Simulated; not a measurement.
# Se on the P site in InP: how the atoms around it move

Se on the P site in InP, a crystal with space group F4̄3m: charge state −1, in a supercell of 54 atoms. The atoms were relaxed with r²SCAN.

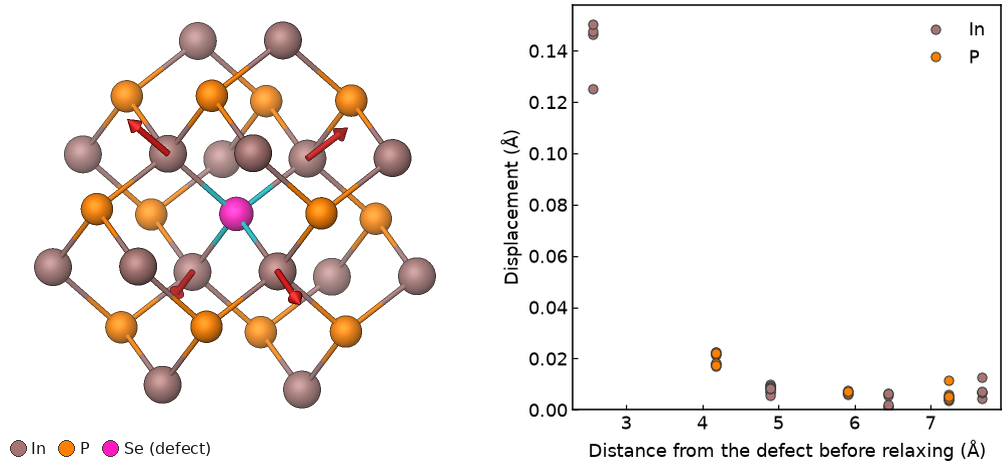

Left: the surroundings of the defect before relaxing, with arrows 10 times as long as the displacements. Right: how far each other atom moves.

The nearest neighbours of the Se atom are four In. Their distance from it grows from 2.56 to 2.70 Å on average. The largest displacement of another atom is 0.15 Å; beyond 6.3 Å, half the shortest distance between a defect and its periodic image, no atom moves by more than 0.02 Å.

The run (relaxation of atoms, r2SCAN, In27P26Se, 54 atoms, charge -1, k-mesh 2×2×2, cutoff 500 eV) took 6.5 min on 8 threads of Arm Neoverse V1, shared host.
